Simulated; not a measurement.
# Ga2SSe under 1T-SnS2, AB: gap against displacement field D/eps0, fitted and tested on a withheld row

System: Ga2SSe under 1T-SnS2, AB, 1 Se, 2 Ga, 3 S and 1 Sn in the cell. Cell as run: a = 3.675, b = 3.675, c = 49.978 Å, angles 90.0, 90.0, 120.0°, 7 atoms. From the study “The stack of Ga2SSe under 1T-SnS2, shifted by a third of the diagonal between two gates”.

Method: plane-wave DFT, PBE-D3(BJ), built-in PAW; response to a displacement field between two gates. The program's warnings: xc potential rough in thin density. Spin-orbit coupling is left out, which matters for the bands of elements this heavy.

The smaller of the gaps on the path and on the k-mesh, counted as 0 under 0.03 eV.

The table, with one value held back:

```tsv
displacement field D/eps0 (V/nm)	gap (eV)
0	0.8699
0.54285	0.9270
1.0857	?
2.1714	1.0942
4.3428	1.3050
```

**Question.** Choose a law, fit it, and give the withheld gap (displacement field D/eps0 = 1.0857 V/nm).

**Law.** A field shifts band edges to first order where they sit on different layers and to second order through mixing, so the gap is fitted as a parabola in the field. In symbols, E_g = c0 + c1 D + c2 D², with gap in eV.

**Fit.** Least squares on 4 rows gives c0 = 0.869803, c1 = 0.10641 and c2 = -0.0014267.

```tsv
displacement field D/eps0 (V/nm)	computed	fit	computed − fit
0	0.8699	0.86980	0.00010
0.54285	0.9270	0.92715	-0.00015
2.1714	1.0942	1.09413	0.00007
4.3428	1.3050	1.30501	-0.00001
```

The linear term is 0.106 eV per V/nm and the quadratic one -0.00143 eV per (V/nm)².

**Prediction.** At displacement field D/eps0 = 1.0857 V/nm the law predicts 0.98365 eV. The computed value is 0.9833 eV, 0.00035 below the prediction (under 0.1 % of it). The row lies between fitted rows, so this is an interpolation.

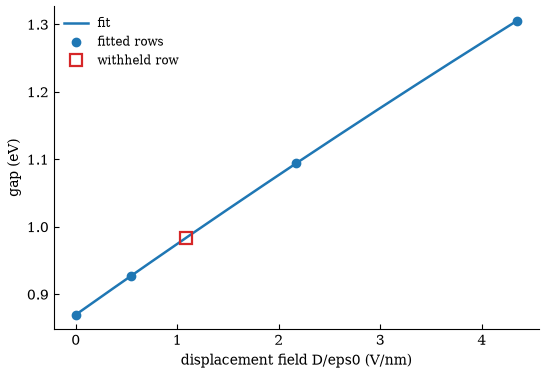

The rows, the fitted law and the withheld row.

Measured cost of this study's runs, whether or not they are used above (PBE-D3(BJ), Ga2SnSeS3, 7 atoms, k-mesh 24×24×1, cutoff 420 eV), all on 4 threads of Arm Neoverse N1, shared host:

| run | runs | wall time |
| --- | --- | --- |
| SCF, bands and DOS | 3 | 2.9 to 3 min each |
| SCF and bands | 2 | 3 min each |

[Logs are printed without paths, hosts, clocks, repeated set-up lines and the standing remarks that a program may print on its own settings, such as how far it seeks lower states.]

[Hosts, paths, dates, database ids (printed as entryN), source tags and the programs' standing remarks are cut or masked in the printed files.]

[Maps of the electrostatic potential energy from the program leave out the sawtooth potential of an applied field or a dipole correction, so their vacuum need not be flat; planar profiles and work functions include it.]
